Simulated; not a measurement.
Ligand exchange: CClF3 + MgH(OH) → CHF3O + MgHCl

Gas-phase species: CClF3 `FC(F)(F)Cl`, singlet; MgH(OH), singlet; CHF3O `OC(F)(F)F`, singlet; MgHCl `[MgH][Cl]`, singlet. The partners trade Cl for OH: C–Cl and Mg–OH bonds give way to C–OH and Mg–Cl.

Shapes, held fixed at every level: PBE0-D4/def2-TZVP. Programs: an electronic-structure code. The zero-point and thermal change to 298 K, harmonic and unscaled (PBE0-D4/def2-TZVP), is +6.0 kJ/mol.

| level | kind | ΔH(298 K) (kJ/mol) | less CCSD(T)/def2-TZVPP |
| --- | --- | --- | --- |
| BHLYP-D4/def2-TZVPP | global hybrid | -140.3 | -9.7 |
| r2SCAN0-D4/def2-TZVPP | global hybrid | -138.7 | -8.1 |
| B2PLYP/def2-TZVPP | double hybrid | -126.0 | +4.6 |
| MP2/def2-SVP | perturbation theory | -144.1 | -13.5 |
| CCSD(T)/def2-SVP | coupled cluster or CI | -148.2 | -17.6 |
| CCSD/def2-SVP | coupled cluster or CI | -151.3 | -20.7 |
| CCSD/def2-TZVPP | coupled cluster or CI | -135.0 | -4.4 |
| CCSD(T)/def2-TZVPP | coupled cluster or CI | -130.6 | 0.0 |

The highest level, CCSD(T)/def2-TZVPP, gives ΔH(298 K) = -130.6 kJ/mol; the levels span -151.3 to -126.0. The column of differences is taken from that level and isn't an error. No measured value is set beside it here. Outer-core shells of Mg are correlated, in sets that cover them unevenly. Sets without diffuse functions underbind ionic bonds of s-block metals.

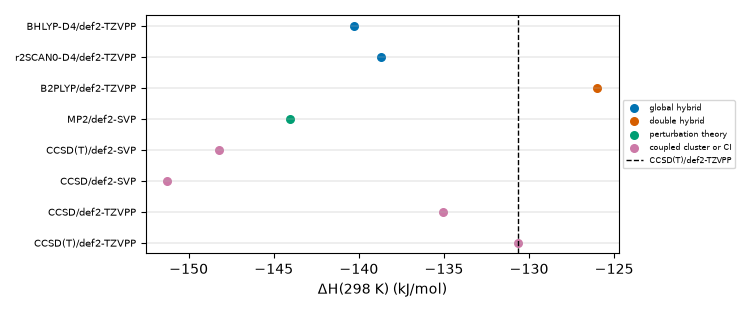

The values of the table, level by level.

Time and hardware: 24 timed runs behind this (inputs of 3 to 6 atoms) took 0.25 to 60 s of wall time each (median 1.6 s), on 2 to 4 threads of Arm Neoverse V1 (where recorded). Of these: CCSD(T)/def2-SVP single point (4 runs), 0.25 to 2.5 s each; PBE0-D4/def2-TZVP vibrational analysis (4 runs), 3.8 to 60 s each. The times give a sense of scale, and aren't a controlled comparison. Some hosts were shared, so the times are rough. The program was a development build.
